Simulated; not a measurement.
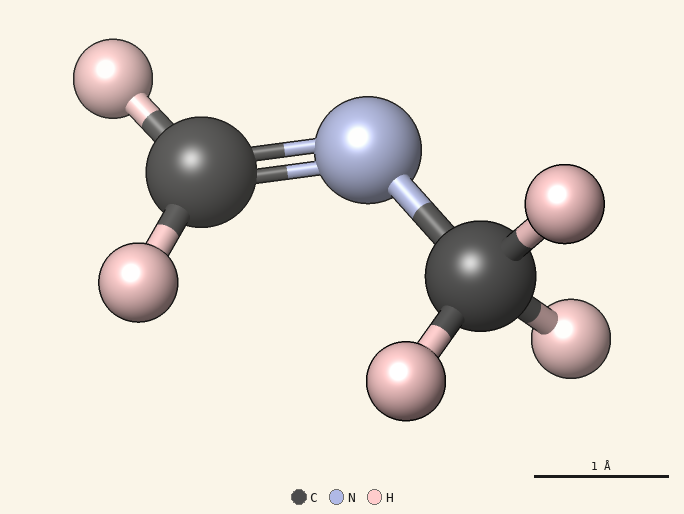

The picture shows the input geometry.

Input:

```yaml
crystal:
  periodic: [false, false, false]
  atoms:
    - {symbol: C, position_ang: [-0.710317, 0.748610, -0.789330]}
    - {symbol: N, position_ang: [0.446016, 0.313396, -0.558392]}
    - {symbol: C, position_ang: [0.623745, -0.564042, 0.568128]}
    - {symbol: H, position_ang: [-1.585238, 0.492246, -0.173893]}
    - {symbol: H, position_ang: [-0.872636, 1.413764, -1.636931]}
    - {symbol: H, position_ang: [-0.302901, -0.759241, 1.127713]}
    - {symbol: H, position_ang: [1.036219, -1.514106, 0.217977]}
    - {symbol: H, position_ang: [1.365122, -0.130637, 1.244728]}
basis:
  gaussian: {orbitals: "6-31G*"}
hamiltonian: {xc: {name: PBE}, dispersion: d3bjatm}
md: {timestep: 1 fs, n_steps: 50, ensemble: nvt_nose_hoover, temperature: 700, initial_velocities: maxwell_boltzmann, seed: 63}
```

It was started with:

```sh
dft run in.yaml --threads 2 --pin off --events-out ev --progress --plain --max-ram 32768MiB --backend cpu
```

Result (its end):

```
mean field -3639.38443297 eV, -133.7449110482 hartree, gradient 1.4e-5 eV, S^2 0.000000; 1 other end points of the search recorded, 0 dependent functions left out
the calculation of the forces begins
reference -3639.38445219 eV, -133.7449117545 hartree; 12, 12 occupied and 43, 43 virtual orbitals, 734 factors
md step    50: t =    50.00 fs  T =   255.1 K  F+E_penalty+E_count = -3639.49261173 eV  E_kin = 0.197825 eV  conserved = -3639.32977285 eV  (46 SCF iters, 3 dispersion substeps)
Total energy: -3639.49263094 eV, -133.7488872505 hartree
Atom 0 at    -0.728661     0.776053    -0.779401 Å, force    -0.647508    -0.637040     0.808365 eV/Å
Atom 1 at     0.443382     0.304887    -0.600676 Å, force    -0.216945    -0.996508     2.022218 eV/Å
Atom 2 at     0.644184    -0.597101     0.594711 Å, force    -0.159243     1.978588     0.500012 eV/Å
Atom 3 at    -1.728846     0.604421    -0.196287 Å, force     1.529710     0.088112    -0.560459 eV/Å
Atom 4 at    -0.727932     1.395590    -1.637354 Å, force    -0.883636     1.137945    -1.214134 eV/Å
Atom 5 at    -0.262191    -0.867536     1.198521 Å, force    -0.108542    -0.209291    -0.805313 eV/Å
Atom 6 at     1.160245    -1.458189     0.166101 Å, force     0.393172    -0.351369     0.635434 eV/Å
Atom 7 at     1.210931     0.012894     1.401117 Å, force     0.092992    -1.010436    -1.386124 eV/Å
Dipole moment:    -0.228230    -0.050773     0.176799 e Å
```

The calculation finished and met its thresholds.

The run behind this (8 atoms in its input) took 23 s (wall time) on 2 threads (processor not recorded). The program was a development build.
